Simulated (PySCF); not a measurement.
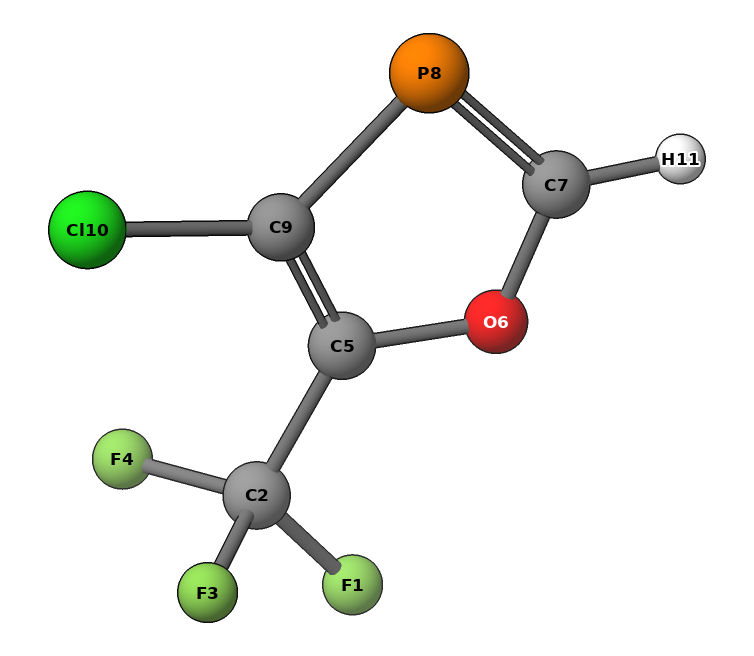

Computed geometry: GFN2-xTB optimisation. No frequency run is at hand to confirm it as a minimum. Properties computed with B3LYP/pcJ-1 indirect spin-spin coupling, non-relativistic, gas phase (PySCF 2.14.0). Isotopes: 13C, 19F, 1H, 17O, 31P.

Give the spin–spin coupling constants of these pairs, with the number of bonds between them: C2/F4, P8/C9, C2/P8, F4/O6.

| pair | bonds apart | J (Hz) |
| --- | --- | --- |
| C2, F4 | 1 | −338.3 |
| P8, C9 | 1 | −80.7 |
| C2, P8 | 3 | 0.6 |
| F4, O6 | 3 | −2.1 |

Density functionals are unreliable for couplings to fluorine, so those rows may be far off.

The geometry is semi-empirical. Around P such bond lengths and angles can be off by a tenth of an ångström or more and by several degrees, and values that hang on the shape move with them.

The B3LYP/pcJ-1 indirect spin-spin coupling run behind this (11 atoms in its input) needed 2.3 min of wall time on one thread of Arm Neoverse N1, with a peak memory of 1.2 GiB. The host was shared with other jobs.
